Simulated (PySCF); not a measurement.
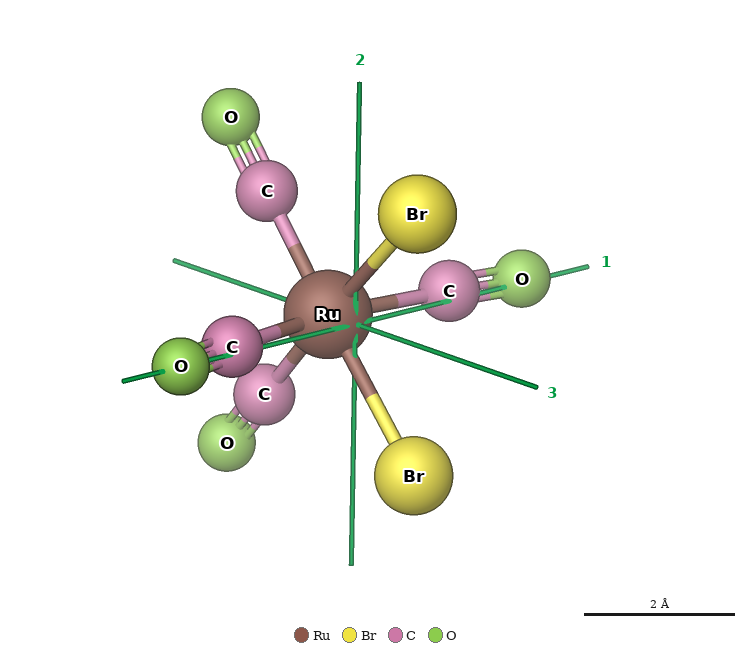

The three principal axes of inertia are drawn and numbered. Depth is shown by fading: the farther an atom, the more it takes the colour of the background. Charge 0, singlet. The computed structure is the end point of a PBE0-D3(BJ)/def2-SVP optimisation. No frequency run is at hand to confirm it as a minimum. Masses are those of the most abundant isotopes; constants are for the rigid equilibrium geometry.

> Which line is the a axis (least moment of inertia), which b and which c?

a is line 2, b is line 3, c is line 1; the moments are 943, 1138, 1302 u Å².

> What kind of rotor is it, and what are its rotational constants in GHz?

An asymmetric top (C2v): A = 0.536, B = 0.444, C = 0.388 GHz. Ray's parameter κ is −0.24, nearer the prolate limit.

Timing: the PBE0-D3(BJ)/def2-SVP geometry optimisation behind this (11 atoms in its input) took 8 min of wall time on one thread of Arm Neoverse V1, with a peak memory of 1.3 GiB. The host was shared, so the time is rough.
